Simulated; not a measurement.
# Calculations on CH5BN2O

Part 1: Relaxation

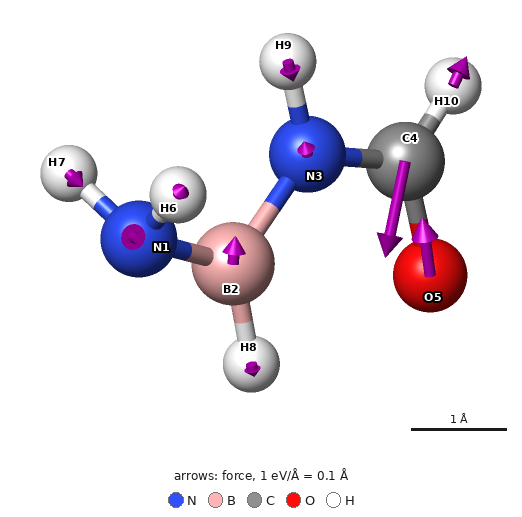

Starting geometry of CH$_{5}$BN$_{2}$O with the computed forces as purple arrows. The picture is a ball-and-stick view, seen from a free direction.

The run was meant to prepare an end point of a later path (torsion) calculation, from a guessed geometry; whether the relaxed structure still is that end point isn't judged here.

The calculation used RKS PBE0-D4/6-31G* in the program. Set-up: no spin polarisation; force threshold 0.015 eV/Å; at most 40 steps.

**What follows when this structure is relaxed?**

It isn't relaxed: the largest force vector, on C4, is 10.43 eV/Å. The final displacements have little in common with the starting forces (cosine between the two patterns 0.19). Over 12 geometry steps the energy falls by 211.4 kJ/mol. The largest force component goes from 9.3 to 0.0065 eV/Å. H7 moves most after the best rigid fit: 1.30 Å. Largest moves by element: H 1.30 Å, N 0.28 Å, B 0.18 Å, O 0.15 Å, C 0.12 Å. Among the contacts that change: C4–O5 1.330 → 1.208 Å, N1–B2 1.514 → 1.400 Å, C4–H10 1.014 → 1.110 Å, N1–H7 1.089 → 1.007 Å. Among the angles between lasting bonds that change: B2–N1–H7 106.1° → 121.3°, B2–N1–H6 112.1° → 125.3°, N3–C4–H10 125.0° → 112.2°. Cost: 31 s on 1 thread of Intel(R) Xeon(R) 6975P-C (Granite Rapids), on a shared host, peak memory 0.19 GiB.

Part 2: Relaxation

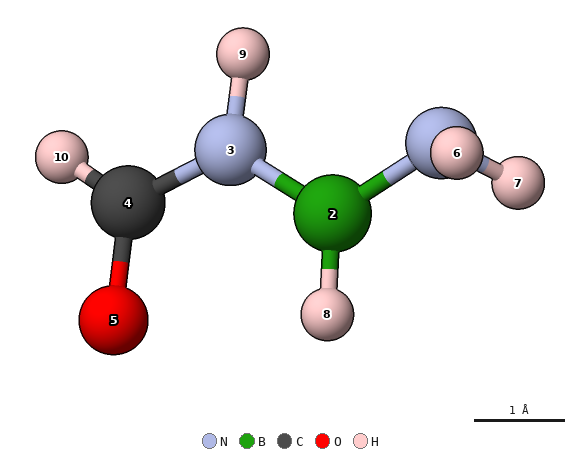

Starting structure of CH5BN2O. A ball-and-stick model, seen from a free direction.

The run was meant to prepare an end point of a later path (torsion) calculation, from a guessed geometry; whether the relaxed structure still is that end point isn't judged here.

Method: RKS PBE0-D4/6-31G*.

The input:
```yaml
crystal:
  periodic: [false, false, false]
  atoms:
    - { symbol: "N", position_ang: [-0.2823, 1.0027, 1.7781] }
    - { symbol: B, position_ang: [-0.5946, 0.0526, 0.642] }
    - { symbol: "N", position_ang: [-1.87441, -0.76392, 0.66837] }
    - { symbol: C, position_ang: [-2.36869, -1.60592, -0.34468] }
    - { symbol: O, position_ang: [-1.59467, -1.79257, -1.40987] }
    - { symbol: H, position_ang: [0.5946, 0.8185, 2.183] }
    - { symbol: H, position_ang: [-0.2031, 1.9921, 1.3308] }
    - { symbol: H, position_ang: [0.10236, -0.03534, -0.25002] }
    - { symbol: H, position_ang: [-2.51015, -0.60235, 1.53243] }
    - { symbol: H, position_ang: [-3.23248, -2.13452, -0.29213] }
basis:
  gaussian: { orbitals: "6-31G*" }
hamiltonian:
  xc: pbe0
  dispersion: d4
relax:
  f_tol: 0.015
  max_steps: 40
```

Run as
```bash
dft run input.yaml --threads 1 --pin off --max-ram 2048MiB --backend cpu --events-out ev --progress --plain --runs-dir out
```

### Where does the relaxation end?

H7 moves most after the best rigid fit: 1.35 Å. By element the largest moves are H 1.35 Å, O 0.25 Å, N 0.24 Å, C 0.13 Å, B 0.12 Å. Among the contacts that change: C4–O5 1.330 → 1.208 Å, N1–B2 1.514 → 1.401 Å, C4–H10 1.014 → 1.110 Å, N1–H7 1.089 → 1.009 Å. Among the angles between lasting bonds that change: B2–N1–H7 106.1° → 125.3°, N3–C4–H10 125.0° → 112.2°, B2–N1–H6 112.1° → 121.3°. Over 15 geometry steps the energy falls by 2.079 eV. The largest force component goes from 9 to 0.0072 eV/Å. The run took 37 s on 1 thread of Intel(R) Xeon(R) 6975P-C (Granite Rapids) (shared host), peak memory 0.19 GiB.

The structure at the end:

```xyz
10

N    -0.1844    0.9515    1.5597
B    -0.5068    0.0066    0.5775
N    -1.8157   -0.6104    0.5639
C    -2.2537   -1.5470   -0.3444
O    -1.6122   -1.9937   -1.2657
H     0.7210    1.3914    1.5854
H    -0.8022    1.2619    2.2947
H     0.2925   -0.2956   -0.2520
H    -2.5052   -0.3644    1.2634
H    -3.2967   -1.8691   -0.1446
```

The end point in the same view:

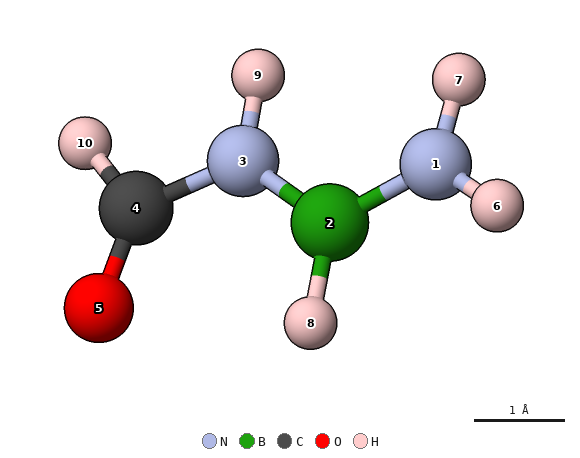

Part 3: Path

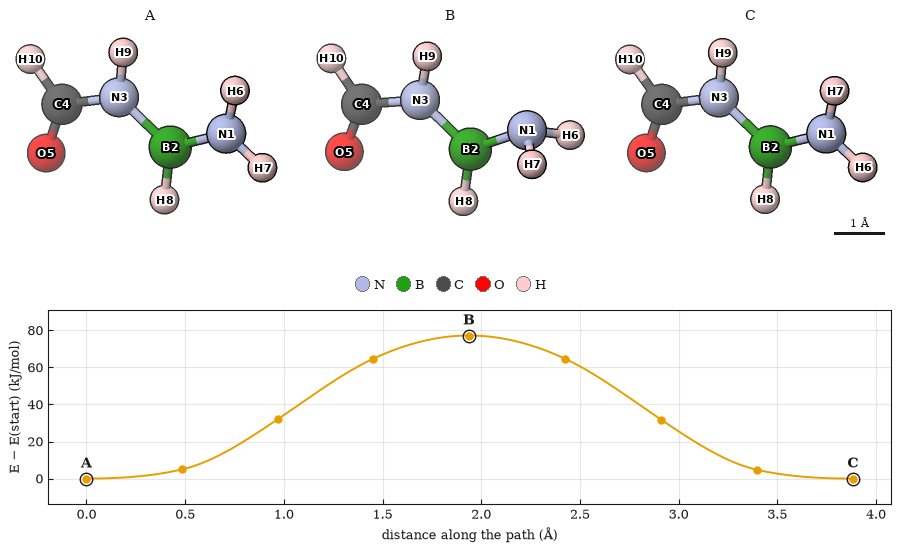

A search for the minimum-energy path of CH5BN2O by the nudged elastic band. Images are numbered from 0 (start) to 8 (end). Frames A to C are images 0, 4, 8. Style: ball-and-stick. Shown at a tilt.

Level of theory: RKS PBE0-D4/6-31G*.

Input file:
```yaml
crystal:
  periodic: [false, false, false]
  atoms:
    - { symbol: "N", position_ang: [-0.117225, 1.075651, 1.541512] }
    - { symbol: B, position_ang: [-0.503944, 0.201023, 0.518347] }
    - { symbol: "N", position_ang: [0.451925, -0.209279, -0.487534] }
    - { symbol: C, position_ang: [0.197958, -1.062964, -1.536671] }
    - { symbol: O, position_ang: [-0.859, -1.598169, -1.773468] }
    - { symbol: H, position_ang: [0.805815, 1.466991, 1.655852] }
    - { symbol: H, position_ang: [-0.768117, 1.372833, 2.249955] }
    - { symbol: H, position_ang: [-1.620634, -0.210015, 0.468895] }
    - { symbol: H, position_ang: [1.403648, 0.134925, -0.46025] }
    - { symbol: H, position_ang: [1.092575, -1.222095, -2.173638] }
basis:
  gaussian: { orbitals: "6-31G*" }
hamiltonian:
  xc: pbe0
  dispersion: d4
neb:
  order_check: false
  images: 7
  f_tol: 0.05
  max_iterations: 60
  initial_path: idpp
  final_atoms:
    - { symbol: "N", position_ang: [-0.11720928, 1.0760742, 1.54150753] }
    - { symbol: B, position_ang: [-0.50378002, 0.20023179, 0.51927886] }
    - { symbol: "N", position_ang: [0.45174974, -0.20955846, -0.48722653] }
    - { symbol: C, position_ang: [0.19771281, -1.06245901, -1.53708265] }
    - { symbol: O, position_ang: [-0.85950681, -1.59666005, -1.77531272] }
    - { symbol: H, position_ang: [-0.76779227, 1.37248428, 2.25050877] }
    - { symbol: H, position_ang: [0.80521079, 1.46948341, 1.65377362] }
    - { symbol: H, position_ang: [-1.61979475, -0.21282358, 0.47091949] }
    - { symbol: H, position_ang: [1.40364717, 0.13422059, -0.45983912] }
    - { symbol: H, position_ang: [1.09276362, -1.22209217, -2.17352725] }
```

Command:
```bash
dft run input.yaml --threads 1 --pin off --max-ram 2048MiB --backend cpu --events-out ev --progress --plain --runs-dir out
```

### What happens along the path, and what is the barrier?

The two ends have the same energy, and the highest point, image 4, lies 77.2 kJ/mol above the start. The motion is a rotation about the N1–B2 bond by about 180°. No bond forms or breaks between the ends. Among the angles between lasting bonds that change up to the highest image: B2–N1–H6 125.3° → 109.3°, B2–N1–H7 121.3° → 109.2°. The band converged in 9 iterations, with a climbing image at the top. At the top, the vibrational analysis gives one imaginary mode (474i cm⁻¹), as a transition state must have.
